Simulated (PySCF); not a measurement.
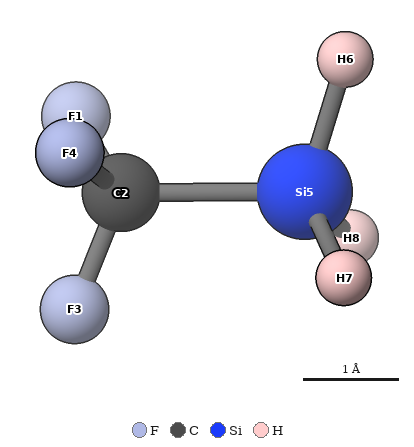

The input geometry (ball-and-stick view, seen on its broad side; atoms are numbered from 1 in the order of the input).

# Run report: CH₃F₃Si, single-point calculation

CH₃F₃Si, SMILES FC(F)(F)[SiH3], computed with r2SCAN/def2-TZVPP, RKS, dispersion D4 (PySCF 2.14.0).

The geometry was optimised with PBE0-D4/def2-TZVP.

### What the program printed
```
converged SCF energy = -628.915993724632
E = -628.9159937246 Eh
```

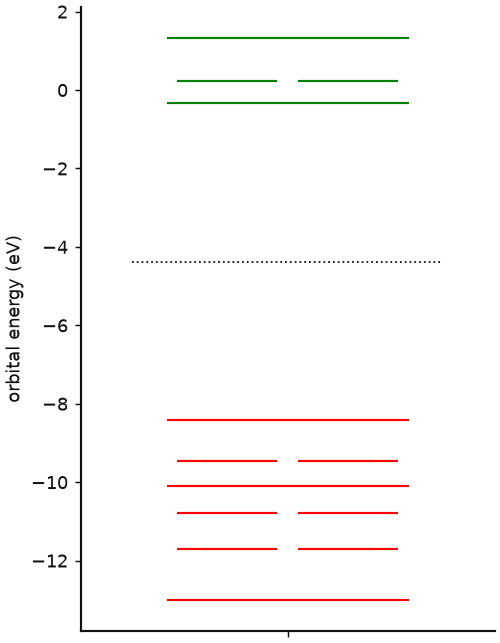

Orbital energies near the frontier; the dotted line parts filled from empty levels, and levels within 0.02 eV of each other stand side by side. Highest filled −8.41 eV, lowest empty −0.34 eV, 8.07 eV apart.

This output came from the following input.

### Input file (job.py)
```python
from pyscf import gto, dft

system = gto.M(
    atom='''
F      0.785903    -1.996006     2.904371
C      1.190454    -1.256660     0.506014
F      1.063258    -3.343105    -0.940796
F      3.587898    -0.420400     0.385933
Si    -1.199912     1.291382    -0.559028
H     -0.905047     3.478211     1.160139
H     -0.572840     1.967829    -3.199837
H     -3.754540     0.168522    -0.364887
''',
    unit='bohr',
    charge=0,
    basis='def2-tzvpp',
    verbose=3,
    spin=0,
    max_memory=1860,
)

ks = dft.RKS(system)
ks.xc = 'r2scan'
ks = ks.density_fit(auxbasis='def2-universal-jkfit')
ks.conv_tol = 1e-10
ks.grids.level = 4
ks.disp = 'd4'
ks.kernel()
if not ks.converged:
    ks = ks.newton().run(ks.mo_coeff, ks.mo_occ)

e_final = ks.e_tot
print('E = %.10f Eh' % e_final)
```

Launched with:
```bash
OMP_NUM_THREADS=1 python job.py
```

### Results in brief

| quantity | value |
| --- | --- |
| outcome | converged |
| total energy | −628.915994 hartree |
| dispersion energy | −0.001182 hartree |
| basis functions | 208 |
| HOMO | −8.41 eV |
| LUMO | −0.34 eV |
| dipole moment | 2.04 D |
| hardware | 1 thread of Intel Xeon @ 2.50GHz (Skylake/Cascade Lake), 189 GiB of memory available, shared host |
| wall time | 2.5 min |
| peak memory | 0.78 GiB |
